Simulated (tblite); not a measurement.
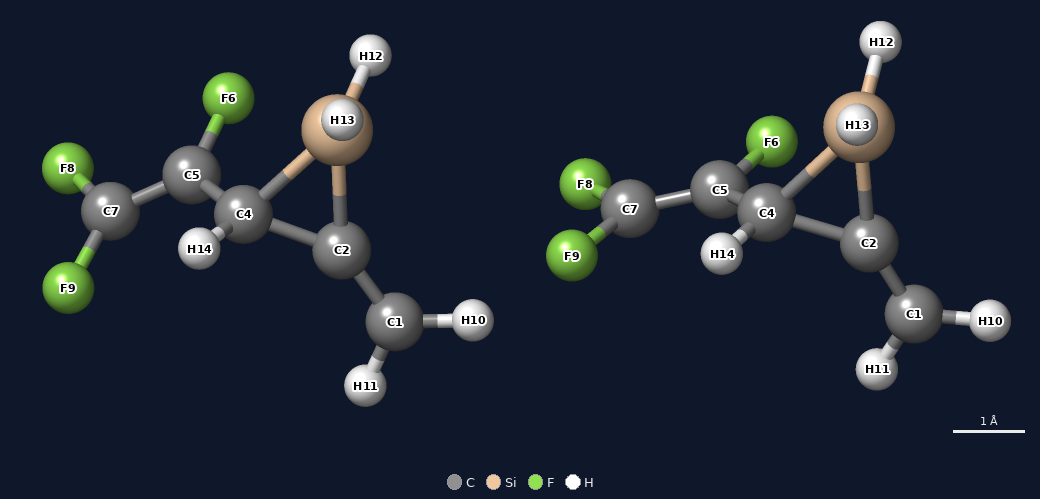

Two geometries of C₅H₅F₃Si, drawn at one scale. One is the start of a relaxation, the other its converged end. A ball-and-stick model, seen at a tilt.

These are results of GFN2-xTB geometry optimisation, gas phase (tblite), not measurements. 

**Which of the two is the end point?**

The right one is the relaxed one. The energy falls by 52.2 kJ/mol in 91 geometry steps. The largest move after the best rigid fit is that of an F atom, 0.79 Å. Largest moves by element: F 0.79 Å, H 0.38 Å, C 0.26 Å, Si 0.17 Å. Among the contacts that change: C–Si 1.885 → 1.941 Å, C–F 1.382 → 1.332 Å, C–C 1.485 → 1.516 Å, C–H 1.113 → 1.084 Å. Among the angles between lasting bonds that change: C–C–C 144.8° → 134.4°, Si–C–C 111.3° → 120.9°, F–C–F 119.5° → 110.6°. Among other motions, torsion angles change about C–C by about 25°. The run took 0.62 s on 1 thread of Arm Neoverse V1, on a shared host.
